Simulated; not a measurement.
## Pt(111) / 1 layer Ir(111) / Pt(111): conductance against the smearing width

Wanted: the least effort in the smearing width that serves for the transmission of Pt(111) / 1 layer Ir(111) / Pt(111).

Method: plane-wave DFT, PBE, PAW files; ballistic transport by layer matching (Landauer), zero bias.

**1. The structure**

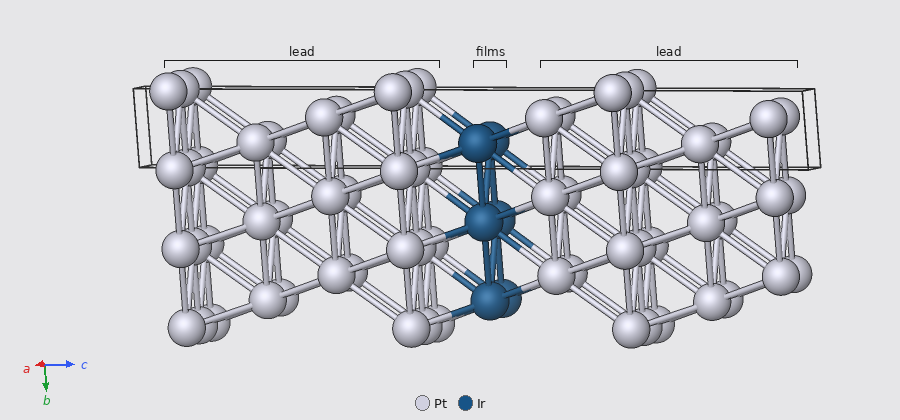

The starting structure, seen from the side, with the c axis across the page (platinum light grey, iridium blue). 2×3×1 cells are drawn. Some periodic images of atoms are drawn too.

The cell holds 9 atoms: 8 Pt and 1 Ir. Its edges and angles: a = 2.773 Å, b = 2.773 Å, c = 20.239 Å, α = 90.0°, β = 90.0°, γ = 120.0°. It derives from Pt and Ir. Regions: lead, 8 atoms (8 Pt); films, 1 atom (1 Ir). The structure is stacked along c, and the current runs across the ab planes.

**2. Rung 1**

This rung of a ladder sets the smearing width to 0.4 eV, coarser than advised. Energies from -0.27 to 0.27 eV in steps of 0.036 eV cover the slope of the Fermi function at 300 K, so the program can form a conductance.

input.yaml reads:

```yaml
crystal:
  lattice:
    - [2.7731313745, 0.0, 0.0]
    - [-1.3865656872, 2.4016022183, 0.0]
    - [0.0, 0.0, 20.2385272598]
  atoms:
    - { symbol: Pt, position: [0.0, 0.0, 0.0559391565] }
    - { symbol: Pt, position: [0.3333333333, 0.6666666667, 0.1678174694] }
    - { symbol: Pt, position: [0.6666666667, 0.3333333333, 0.2796957823] }
    - { symbol: Pt, position: [0.0, 0.0, 0.3915740952] }
    - { symbol: Ir, position: [0.3333333333, 0.6666666667, 0.5] }
    - { symbol: Pt, position: [0.6666666667, 0.3333333333, 0.6084259048] }
    - { symbol: Pt, position: [0.0, 0.0, 0.7203042177] }
    - { symbol: Pt, position: [0.3333333333, 0.6666666667, 0.8321825306] }
    - { symbol: Pt, position: [0.6666666667, 0.3333333333, 0.9440608435] }
kpoints:
  mp_grid: { grid: [13, 13, 2] }
hamiltonian:
  xc: pbe
scf:
  occupations: { method: fermi_dirac, width: 0.4 }
output:
  transmission:
    leads: [[0, 1]]
    kmesh: [20, 20]
    e_range: [-0.27, 0.27]
    de: 0.036
```

Started as:

```bash
$ dft run input.yaml --threads 4 --pin off --max-ram 8192MiB --backend cpu --events-out ev --progress --plain --runs-dir out
```

Numbers of over 12 decimals in the logs are rounded to 6 here.

Output:

```text
band count auto-derived: 105 (N_el = 161.0; filled up to band 81; 97 by the electrons, moments and atoms)
Engine: dft, aarch64-unknown-linux-gnu
Pseudopotentials: kind: paw
Pseudopotential: Pt, paw, valence charge 18, recommended cutoff 420 eV (normal), Pt.paw
Pseudopotential: Ir, paw, valence charge 17, recommended cutoff 420 eV (normal), Ir.paw
Functional definition: PBE
  parameter kappa = 0.804
  parameter beta = 0.066725
  exchange = pbe_x(kappa = kappa, mu = beta*pi^2/3)
  correlation = pbe_c(beta = beta)
Crystal: 9 atoms, lattice volume = 134.788 Å³
Basis set: ecut = 420 eV, 2647 PW (Γ)
Bands: 105, of which v1, the nominal top of the filled ones, is band 81 counted from 1 (80 counted from 0)
Symmetry: 12 space group operations
Space group: P-3m1 (ITA 164), of the structure as read, at distance tolerance 5.1e-5 Å
k-points: 42 of 338
Non-local potential: Pt, projectors of the file, l = 0: 3, l = 1: 2, l = 2: 2, l = 3: 1
Non-local potential: Ir, projectors of the file, l = 0: 3, l = 1: 2, l = 2: 2, l = 3: 1
PAW form: soft (Blöchl's): semilocal exchange-correlation on the pseudo side does not see the compensation charge
PAW one-centre angular grid: Pt, 590 points (default); XC on 64 Gauss nodes
PAW one-centre angular grid: Ir, 590 points (default); XC on 64 Gauss nodes
Initial density: superposition of atomic densities (neutral atoms: chi_scale 0, normalization atom), corrected by the library's trained network
Initial wavefunctions: pseudopotential atomic-orbital guess
Functional: x = pbe(κ = 0.804, μ = 0.219515), c = pbe(β = 0.066725)
SCF iter   1: F=—  HF=-112121.995144 eV  |F-HF|=—  |Δ(HF+E_count)|=         —  Δρ=7.86e-3  dr2=8.91e-1  ethr=1.77e-3  ⟨swp⟩=5.5  Hψ=15203  notcnv=0  defer=15
preconditioner: auto → Kerker (q_TF=auto, 2.810 Å⁻¹)  [metal: Δε(μ)=0.007 eV  Ē_g=11.528 eV  σ=0.400 eV  W_gap=0.00  n_scr=60 (ndim 8)  ℏωp=30.2 eV  f_vac=0.000  D(μ)=9.67/eV (n_scr^D=112)]
SCF iter   2: F=—  HF=-112121.994126 eV  |F-HF|=—  |Δ(HF+E_count)|=   1.02e-3  Δρ=4.19e-3  dr2=3.25e-1  ethr=5.53e-4  ⟨swp⟩=1.0  Hψ=5086  notcnv=0  defer=10
SCF iter   3: F=—  HF=-112121.992071 eV  |F-HF|=—  |Δ(HF+E_count)|=   2.06e-3  Δρ=4.85e-4  dr2=1.18e-2  ethr=2.02e-4  ⟨swp⟩=1.0  Hψ=4319  notcnv=0  defer=10
SCF iter   4: F=—  HF=-112121.991783 eV  |F-HF|=—  |Δ(HF+E_count)|=   2.88e-4  Δρ=1.66e-4  dr2=8.23e-4  ethr=7.31e-6  ⟨swp⟩=1.0  Hψ=4319  notcnv=0  defer=10
SCF iter   5: F=—  HF=-112121.991765 eV  |F-HF|=—  |Δ(HF+E_count)|=   1.82e-5  Δρ=4.39e-5  dr2=7.22e-6  ethr=5.11e-7  ⟨swp⟩=1.0  Hψ=4319  notcnv=0  defer=10
SCF iter   6: F=—  HF=-112121.991753 eV  |F-HF|=—  |Δ(HF+E_count)|=   1.19e-5  Δρ=1.24e-5  dr2=7.10e-7  ethr=4.48e-9  ⟨swp⟩=1.0  Hψ=4330  notcnv=0  defer=10
SCF iter   7: F=-112121.991753 eV  HF=-112121.991753 eV  |F-HF|=8.34e-8  |Δ(HF+E_count)|=   1.45e-8  Δρ=2.57e-6  dr2=8.92e-8  ethr=6.21e-11  ⟨swp⟩=6.5  Hψ=11984  notcnv=0
SCF 1 converged in 7 iterations: F = -112121.991753 eV  dr2 = 8.92e-8
  greatest PAW one-centre occupation: 1.000 electrons in one spin orbital (limit 2), on the Pt atom at site 5 (counted from 0), in its partial waves of l = 0
transmission: 160 of 1584 steps passed
transmission: 318 of 1584 steps passed
[...]
transmission: 1584 of 1584 steps passed
SCF converged after 7 iterations
Free energy (F): -112121.991753 eV
Harris-Foulkes:  -112121.991753 eV  (|F-HF|=8.34e-8)
Internal energy: -112117.166066 eV  (E = F + TS)
E sigma→0 (E₀):  -112119.578909 eV
Entropy (-TS):   -4.825687 eV (-536.187 meV/atom)
Fermi energy:    23.802554 eV
--- Per-component energies (eV) ---
  E_band       = -1106.236101
  E_kinetic    = 5732.670536
  E_local      = -12756.158914  (includes V_loc(G=0)·N_el)
  E_nonlocal   = 1672.100537
  E_hartree    = 4756.586248
  E_xc         = -2365.542675
  E_vxc        = -2727.389243  (∫ρ·V_xc dr)
  E_paw        = -84856.158850  (= ΣΔE_a)
  E_vpaw       = -2540.635480  (= ΣTr[D̂ρ^β])
  E_aug_tail   = 0.001652  (compensation charges beyond the density's cutoff)
  E_ewald      = -24300.664599
  E_smearing   = -4.825687  (= −TS)
  E_closure    = 0.000000  (closes the sum)
  Σ components = -112121.991753   (vs F -112121.991753, Δ=0.00e0)
--- Band table (eV; the first three rows and the last of 42) ---
  k-point 0: bands = [... 77 lower, 22.0349, 22.2460, 22.2460, 22.6158, 22.6619, 22.7510, 22.7510, 23.0033, ... 20 higher]
  k-point 1: bands = [... 77 lower, 22.1418, 22.1418, 22.2907, 22.2907, 22.5379, 22.5379, 23.2012, 23.2194, ... 20 higher]
  k-point 2: bands = [... 77 lower, 22.0508, 22.1816, 22.2298, 22.3551, 22.5742, 22.5805, 22.9604, 23.2061, ... 20 higher]
  k-point 41: bands = [... 77 lower, 23.4641, 23.5257, 23.6994, 24.1091, 27.3278, 27.3972, 28.3217, 28.4483, ... 20 higher]
--- Transmission ---
  basis      : 61 plane waves across, 36 finite elements along
  points     : 44, standing for a mesh of 20 x 20
  filling    : by the input's occupations and mesh, since the crystals that have channels conduct as metals do. If one of these is a semiconductor, that mesh has misplaced its level
  energies   : 16 from -0.270000 to 0.270000 eV about the Fermi level, 0.036000 eV apart; the leads are filled to 0.000000 eV, and channels, transmission and decay are at 0.018000 eV
  crystal 0  : Pt1, at the sites [0, 1], period 2.2643 Å, over 18.11 Å; its Hamiltonian steps by up to 1.3 meV
    offset         : up to 0.0000 Å between an atom of the period and one for which it stands
    filled         : 147.1 meV over the level at which it is neutral
    channels       : 1.447500e0 a spin
    conductance    : 1.6283e15 S/m² at 300 K; may be off by some 0.0 % by where its bands' edges are placed, 9.2 % from the k-mesh, 23.1 % from the distance to neutral
    slowest decay  : 0.1451 /Å at (0.0000, 0.0000)
  junction   : crystal 0 to crystal 0, 0.70 to 18.67 Å
    transmission   : 8.774720e-1 a spin
    conductance    : 1.0385e15 S/m² at 300 K (1.0763e15 on every other point, 1.0408e15 on every other energy)
    error estimate : 0.2 % from the energy spacing and 0.1 % from band edges of the leads and from resonances (wavevectors taken as independent; lower de), 6.9 % from the k-mesh, 1.6 % from the steps of its leads' Hamiltonians or their offsets (lay more layers), 15.9 % from the distance to neutral
    resistance     : 3.4881e-4 Ω µm² beyond half of each lead's own
```

The job ended after 32 s (4 threads of Arm Neoverse V2, shared host; peak memory 0.8 GiB; 1.8 min of CPU time).

The run finished; it serves as a test, and its numbers are not taken as the result.

**3. Rung 2**

This rung of a ladder sets the smearing width to 0.2 eV, coarser than advised.

Changes to input.yaml since step 2:

```diff
@@ -20,3 +20,3 @@
 scf:
-  occupations: { method: fermi_dirac, width: 0.4 }
+  occupations: { method: fermi_dirac, width: 0.2 }
 output:
```

Output:

```text
[...]
Crystal: 9 atoms, lattice volume = 134.788 Å³
Basis set: ecut = 420 eV, 2647 PW (Γ)
Bands: 100, of which v1, the nominal top of the filled ones, is band 81 counted from 1 (80 counted from 0)
[... 1 set-up line as in the run before ...]
[...]
k-points: 42 of 338
[...]
SCF iter   1: F=—  HF=-112119.986565 eV  |F-HF|=—  |Δ(HF+E_count)|=         —  Δρ=3.53e-3  dr2=3.67e-2  ethr=1.77e-3  ⟨swp⟩=5.1  Hψ=14222  notcnv=0  defer=56
[...]
SCF iter   7: F=-112119.995388 eV  HF=-112119.995388 eV  |F-HF|=1.45e-8  |Δ(HF+E_count)|=  1.46e-10  Δρ=1.78e-6  dr2=1.74e-8  ethr=6.21e-11  ⟨swp⟩=7.7  Hψ=11171  notcnv=0
SCF 1 converged in 7 iterations: F = -112119.995388 eV  dr2 = 1.74e-8
[...]
transmission: 160 of 1584 steps passed
transmission: 318 of 1584 steps passed
[...]
transmission: 1584 of 1584 steps passed
SCF converged after 7 iterations
Free energy (F): -112119.995388 eV
[...]
Internal energy: -112118.450356 eV  (E = F + TS)
E sigma→0 (E₀):  -112119.222872 eV
Entropy (-TS):   -1.545031 eV (-171.670 meV/atom)
Fermi energy:    23.709994 eV
[...]
--- Band table (eV; the first three rows and the last of 42) ---
  k-point 0: bands = [... 77 lower, 22.0424, 22.2026, 22.2026, 22.6290, 22.6441, 22.7565, 22.7565, 22.9994, ... 15 higher]
  k-point 1: bands = [... 77 lower, 22.1025, 22.1025, 22.2960, 22.2960, 22.5244, 22.5244, 23.1995, 23.2309, ... 15 higher]
  k-point 2: bands = [... 77 lower, 22.0624, 22.1647, 22.2111, 22.3562, 22.5650, 22.5694, 22.9537, 23.2131, ... 15 higher]
  k-point 41: bands = [... 77 lower, 23.4642, 23.5056, 23.6882, 24.0343, 27.3452, 27.3813, 28.3258, 28.4397, ... 15 higher]
--- Transmission ---
  basis      : 61 plane waves across, 36 finite elements along
  points     : 44, standing for a mesh of 20 x 20
[...]
filled         : 35.2 meV over the level at which it is neutral
    channels       : 1.597500e0 a spin
[...]
slowest decay  : 0.0481 /Å at (0.0000, 0.0000)
  junction   : crystal 0 to crystal 0, 0.70 to 18.67 Å
    transmission   : 1.081471e0 a spin
[...]
resistance     : 2.8392e-4 Ω µm² beyond half of each lead's own
```

The job ended after 33 s (4 threads; peak memory 0.78 GiB).

The run finished; it serves as a test, and its numbers are not taken as the result.

**4. Rung 3**

This rung of a ladder sets the smearing width to 0.1 eV.

Changes to input.yaml since step 3:

```diff
@@ -20,3 +20,3 @@
 scf:
-  occupations: { method: fermi_dirac, width: 0.2 }
+  occupations: { method: fermi_dirac, width: 0.1 }
 output:
```

Output:

```text
[...]
Crystal: 9 atoms, lattice volume = 134.788 Å³
Basis set: ecut = 420 eV, 2647 PW (Γ)
Bands: 97, of which v1, the nominal top of the filled ones, is band 81 counted from 1 (80 counted from 0)
[... 1 set-up line as in the run before ...]
[...]
k-points: 42 of 338
[...]
SCF iter   1: F=—  HF=-112119.358073 eV  |F-HF|=—  |Δ(HF+E_count)|=         —  Δρ=5.25e-3  dr2=4.40e-1  ethr=1.77e-3  ⟨swp⟩=5.6  Hψ=13618  notcnv=0  defer=90
[...]
SCF iter   7: F=-112119.363979 eV  HF=-112119.363979 eV  |F-HF|=4.47e-8  |Δ(HF+E_count)|=   7.31e-9  Δρ=2.15e-6  dr2=4.86e-8  ethr=6.21e-11  ⟨swp⟩=7.2  Hψ=9544  notcnv=0
SCF 1 converged in 7 iterations: F = -112119.363979 eV  dr2 = 4.86e-8
[...]
transmission: 160 of 1584 steps passed
transmission: 318 of 1584 steps passed
[...]
transmission: 1584 of 1584 steps passed
SCF converged after 7 iterations
Free energy (F): -112119.363979 eV
[...]
Internal energy: -112118.891779 eV  (E = F + TS)
E sigma→0 (E₀):  -112119.127879 eV
Entropy (-TS):   -0.472200 eV (-52.467 meV/atom)
Fermi energy:    23.683083 eV
[...]
--- Band table (eV; the first three rows and the last of 42) ---
  k-point 0: bands = [... 77 lower, 22.0440, 22.1826, 22.1826, 22.6346, 22.6353, 22.7583, 22.7583, 22.9942, ... 12 higher]
  k-point 1: bands = [... 77 lower, 22.0824, 22.0824, 22.2979, 22.2979, 22.5165, 22.5165, 23.1984, 23.2346, ... 12 higher]
  k-point 2: bands = [... 77 lower, 22.0655, 22.1559, 22.2013, 22.3570, 22.5600, 22.5626, 22.9489, 23.2143, ... 12 higher]
  k-point 41: bands = [... 77 lower, 23.4630, 23.4980, 23.6810, 23.9974, 27.3522, 27.3734, 28.3279, 28.4346, ... 12 higher]
--- Transmission ---
  basis      : 61 plane waves across, 36 finite elements along
  points     : 44, standing for a mesh of 20 x 20
[...]
filled         : 0.5 meV over the level at which it is neutral
    channels       : 1.722500e0 a spin
[...]
slowest decay  : 0.1305 /Å at (0.3500, 0.3000)
  junction   : crystal 0 to crystal 0, 0.70 to 18.67 Å
    transmission   : 1.092728e0 a spin
[...]
resistance     : 2.5869e-4 Ω µm² beyond half of each lead's own
```

Wall time 33 s (4 threads); peak memory 0.76 GiB; 1.8 min of CPU time.

Numbers from this step:

* free energy: -112119.3640 eV
* energy at zero smearing: -112119.1279 eV
* Fermi energy: 23.68 eV
* cell area: 6.660 Å²
* step of the lead's potential: 1.6 meV
* ballistic conductance of the lead: 2.01e15 S/m²
* estimated errors of the lead's conductance: 0, 5.8, 0.1 % (band edges, k-mesh, distance from neutral)
* lead conductance per cell: 1.725 G₀
* conductance of the junction: 1.32e15 S/m²
* junction conductance per cell: 1.137 G₀
* estimated errors of the junction's conductance: 0.7, 0.5, 5.3, 1.3, 0 % (energy step, band edges, k-mesh, leads' steps, distance from neutral)
* area resistance that the stack adds (contact term taken off, spin by spin): 0.2587 fΩ m²

Per spin. The transmission, zone mean by energy, zero at the Fermi level:

```csv
energy (eV),"transmission, zone mean"
-0.270,1.37
-0.234,1.39
-0.198,1.39
-0.162,1.39
-0.126,1.35
-0.090,1.27
-0.054,1.22
-0.018,1.14
0.018,1.09
0.054,1.13
0.090,1.07
0.126,0.989
0.162,0.923
0.198,0.879
0.234,0.874
0.270,0.799
```

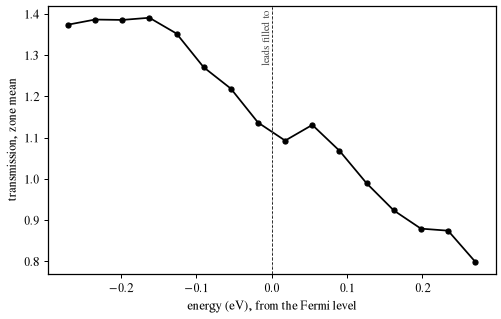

Transmission, zone mean, plotted against energy.

The lead's potential steps by 1.6 meV from period to period, small in itself. The program estimates the junction's conductance to 5.3 % from the k-mesh, 0 % from the leads' distance from neutral and 1.3 % from their steps.

**5. Rung 4**

This rung of a ladder sets the smearing width to 0.05 eV.

Changes to input.yaml since step 4:

```diff
@@ -20,3 +20,3 @@
 scf:
-  occupations: { method: fermi_dirac, width: 0.1 }
+  occupations: { method: fermi_dirac, width: 0.05 }
 output:
```

Output:

```text
[...]
Crystal: 9 atoms, lattice volume = 134.788 Å³
Basis set: ecut = 420 eV, 2647 PW (Γ)
Bands: 97, of which v1, the nominal top of the filled ones, is band 81 counted from 1 (80 counted from 0)
[... 1 set-up line as in the run before ...]
[...]
k-points: 42 of 338
[...]
--- Transmission ---
  basis      : 61 plane waves across, 36 finite elements along
  points     : 44, standing for a mesh of 20 x 20
[...]
filled         : 9.7 meV under the level at which it is neutral
    channels       : 1.692500e0 a spin
[...]
slowest decay  : 0.1220 /Å at (0.3500, 0.3000)
  junction   : crystal 0 to crystal 0, 0.70 to 18.67 Å
    transmission   : 1.111577e0 a spin
[...]
resistance     : 2.4910e-4 Ω µm² beyond half of each lead's own
[key lines of the parts left out:]
SCF converged after 7 iterations
Free energy (F): -112119.177425 eV
Fermi energy:    23.676345 eV
```

Wall time 31 s (4 threads); peak memory 0.77 GiB.

This step gave:

- free energy: -112119.1774 eV
- energy at zero smearing: -112119.1113 eV
- step of the lead's potential: 2 meV
- ballistic conductance of the lead: 2.04e15 S/m²
- estimated errors of the lead's conductance: 0, 5.5, 1.4 % (band edges, k-mesh, distance from neutral)
- lead conductance per cell: 1.754 G₀
- conductance of the junction: 1.36e15 S/m²
- junction conductance per cell: 1.165 G₀
- estimated errors of the junction's conductance: 0.4, 1.1, 5, 1.5, 0.8 % (energy step, band edges, k-mesh, leads' steps, distance from neutral)
- area resistance that the stack adds (contact term taken off, spin by spin): 0.2491 fΩ m²

Per spin. Table of transmission, zone mean by energy, zero at the Fermi level:

```csv
energy (eV),"transmission, zone mean"
-0.270,1.37
-0.234,1.41
-0.198,1.39
-0.162,1.38
-0.126,1.38
-0.090,1.30
-0.054,1.23
-0.018,1.16
0.018,1.11
0.054,1.14
0.090,1.08
0.126,1.02
0.162,0.935
0.198,0.889
0.234,0.891
0.270,0.814
```

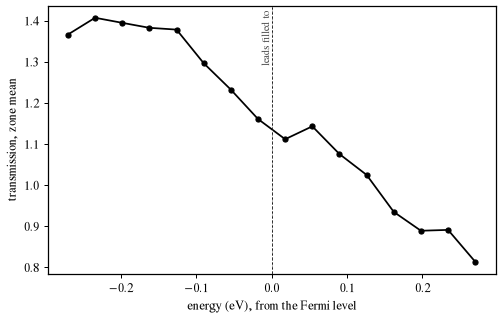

Transmission, zone mean, plotted against energy.

The conductance of the junction is 1.4e15 S/m², 2.4 % over the 1.3e15 S/m² of the last finished run, within the error estimates, leads' steps apart, of 5.3 and 5 %.

**6. Rung 5**

This rung of a ladder sets the smearing width to 0.025 eV.

Changes to input.yaml since step 5:

```diff
@@ -20,3 +20,3 @@
 scf:
-  occupations: { method: fermi_dirac, width: 0.05 }
+  occupations: { method: fermi_dirac, width: 0.025 }
 output:
```

Output:

```text
[...]
Crystal: 9 atoms, lattice volume = 134.788 Å³
Basis set: ecut = 420 eV, 2647 PW (Γ)
Bands: 97, of which v1, the nominal top of the filled ones, is band 81 counted from 1 (80 counted from 0)
[... 1 set-up line as in the run before ...]
[...]
k-points: 42 of 338
[...]
--- Transmission ---
  basis      : 61 plane waves across, 36 finite elements along
  points     : 44, standing for a mesh of 20 x 20
[...]
filled         : 10.4 meV under the level at which it is neutral
    channels       : 1.692500e0 a spin
[...]
slowest decay  : 0.1212 /Å at (0.3500, 0.3000)
  junction   : crystal 0 to crystal 0, 0.70 to 18.67 Å
    transmission   : 1.111636e0 a spin
[...]
resistance     : 2.4568e-4 Ω µm² beyond half of each lead's own
[key lines of the parts left out:]
SCF converged after 7 iterations
Free energy (F): -112119.127182 eV
Fermi energy:    23.677531 eV
```

It took 32 s on 4 threads; peak memory 0.76 GiB.

This step gave:

| Property | Result |
| --- | --- |
| free energy | -112119.1272 eV |
| energy at zero smearing | -112119.1104 eV |
| step of the lead's potential | 3.3 meV |
| estimated errors of the lead's conductance | 0, 5.5, 1.5 % (band edges, k-mesh, distance from neutral) |
| lead conductance per cell | 1.758 G₀ |
| junction conductance per cell | 1.171 G₀ |
| estimated errors of the junction's conductance | 0.4, 2, 4.9, 2.5, 0.9 % (energy step, band edges, k-mesh, leads' steps, distance from neutral) |
| area resistance that the stack adds (contact term taken off, spin by spin) | 0.2457 fΩ m² |

The conductance of the junction is 1.4e15 S/m², 0.58 % over the 1.4e15 S/m² of the last finished run, within the error estimates, leads' steps apart, of 5 and 4.9 %.

**7. The ladder**

Times are for 4 threads of Arm Neoverse V2, shared host. The series side by side:

```csv
no.,rung (eV),conductance of the junction (S/m²),"area resistance that the stack adds (contact term taken off, spin by spin) (fΩ m²)",time,memory (GiB)
1,0.025,1.36e15,0.2457,32 s,0.76
2,0.05,1.36e15,0.2491,31 s,0.77
3,0.1,1.32e15,0.2587,33 s,0.76
```

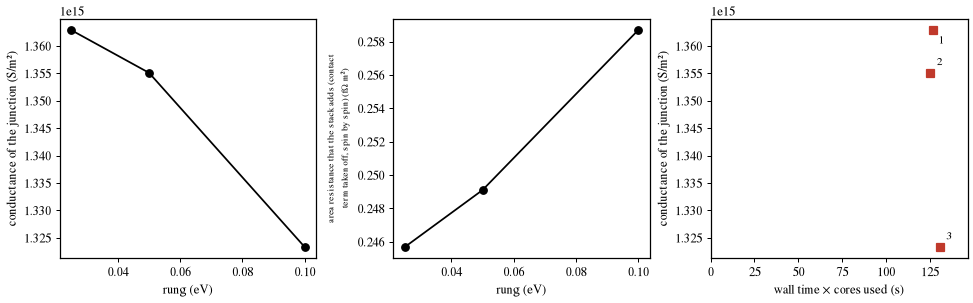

The series as plots; the last panel sets the first result against cost, with the runs numbered as in the table.

The runs together. The transmission, zone mean by energy, zero at the Fermi level:

```csv
energy (eV),0.025,0.05,0.1
-0.270,1.37,1.37,1.37
-0.234,1.41,1.41,1.39
-0.198,1.40,1.39,1.39
-0.162,1.39,1.38,1.39
-0.126,1.38,1.38,1.35
-0.090,1.30,1.30,1.27
-0.054,1.25,1.23,1.22
-0.018,1.17,1.16,1.14
0.018,1.11,1.11,1.09
0.054,1.14,1.14,1.13
0.090,1.08,1.08,1.07
0.126,1.03,1.02,0.989
0.162,0.947,0.935,0.923
0.198,0.892,0.889,0.879
0.234,0.891,0.891,0.874
0.270,0.817,0.814,0.799
```

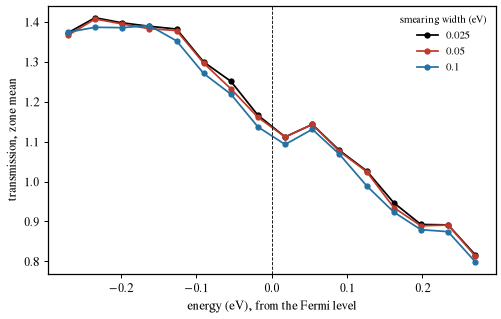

Transmission, zone mean against energy.

**8. Results**

```
conductance, smearing width 0.1   : 1.323×10¹⁵ S/m²
conductance, smearing width 0.05  : 1.355×10¹⁵ S/m²
conductance, smearing width 0.025 : 1.363×10¹⁵ S/m²
```

Over the ladder the conductance spans 31 %. Distance from the last rung (0.025, 32 s): 0.4: 24 % in 32 s; 0.2: 9.3 % in 33 s; 0.1: 2.9 % in 33 s; 0.05: 0.57 % in 31 s. From 0.05 on, every rung lies within 2 % of the last, and the time hardly differs. The area resistance, a difference of two terms and so more sensitive, spans 0.246 to 0.259 fΩ m² over the rungs at advised settings. The last rung is a reference, not a proven limit, and errors from the settings that all rungs share don't show in this ladder. Spin-orbit coupling is left out, which matters for Ir and Pt. Ir(111) is stretched by 2.1 % in plane to fit Pt(111).

[Logs are printed without paths, hosts, clocks, repeated set-up lines and the standing remarks that a program may print on its own settings, such as how far it seeks lower states.]

[Hosts, paths, dates, database ids (printed as entryN), source tags and the programs' standing remarks are cut or masked in the printed files.]
